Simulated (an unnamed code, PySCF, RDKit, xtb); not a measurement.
# SnNH2Cl: a search for the lowest isomer

Given the formula SnNH2Cl and nothing else, which arrangement of the atoms is the most stable in the gas at 298.15 K, and what are its properties?

The funnel: GFN2-xTB relaxations, single points with a density functional, relaxations at B3LYP-D3(BJ)/def2-SVP, harmonic vibrations, and a last energy at a higher level. All values are calculated.

6 further runs of the same task are left out: 6 set aside as unsound or not needed.

## (1) Candidates

A program enumerates the bonding patterns with one Lewis structure each (two rings at most, one unusual centre or charged pair), with their diastereomers. O–O, O–halogen and N–halogen bonds and N–N–N chains are not drawn. That gives 3 candidates.

```
label          SMILES     spin
 c229  [NH]=[SnH][Cl]  singlet
 c366   [NH2][Sn][Cl]  singlet
 c903   [NH2][Sn][Cl]  triplet
```

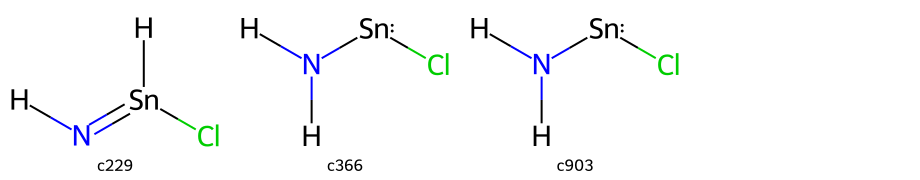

Structural formulas of the candidates.

Candidates are built by distance geometry, with a force field where one applies, in up to four conformers (letters a to d). 8 starts with atoms placed at random are added, to find patterns that the rules miss.

Q: Predict the outcome of this search (final energies at B3LYP-D3(BJ)/def2-SVP).

| quantity | value |
| --- | --- |
| lowest structure found | [NH2][Sn][Cl], singlet, Cs |
| next finalist | [NH2][Sn][Cl], triplet, 53.8 kcal/mol higher in G |
| share at equilibrium, among the finalists | 100.0 % |
| harmonic wavenumbers, lowest and highest (B3LYP-D3(BJ)/def2-SVP) | 154 and 3645 cm⁻¹ |
| rotational constants, same geometry | 0.2754, 0.09773, 0.07214 cm⁻¹ |
| dipole moment (PBE0/def2-TZVPD) | 3.38 D |
| HOMO energy (PBE0/def2-TZVPD) | -7.62 eV |
| LUMO energy (PBE0/def2-TZVPD) | -2.27 eV |
| HOMO–LUMO gap (PBE0/def2-TZVPD) | 5.35 eV |
| lowest excitation (TD-CAM-B3LYP/def2-SVPD) | 4.42 eV (f = 0.051) |
| strongest of the states computed, same level | 6.18 eV (f = 0.266) |
| lowest triplet excitation, same level, Tamm-Dancoff | 3.28 eV |
| vertical ionisation energy | 9.53 eV |
| vertical electron affinity | 0.57 eV |
| vertical triplet less singlet | +3.26 eV |

`[NH2][Sn][Cl]` comes out lowest. Among the finalists first place is clear (53.8 kcal/mol); structures outside the list aren't covered. HF/STO-3G and r2SCAN-D4/def2-SVP already put its bonding pattern lowest among the structures in one piece. A large T1 diagnostic among the finalists warns that one reference determinant may not suffice. It concerns: the finalist [NH]=[SnH][Cl] (singlet). Spin-orbit coupling, which matters for elements this heavy, is left out. The search is not exhaustive (a finite list of starts, one conformer a finalist), so a lower isomer can't be ruled out.
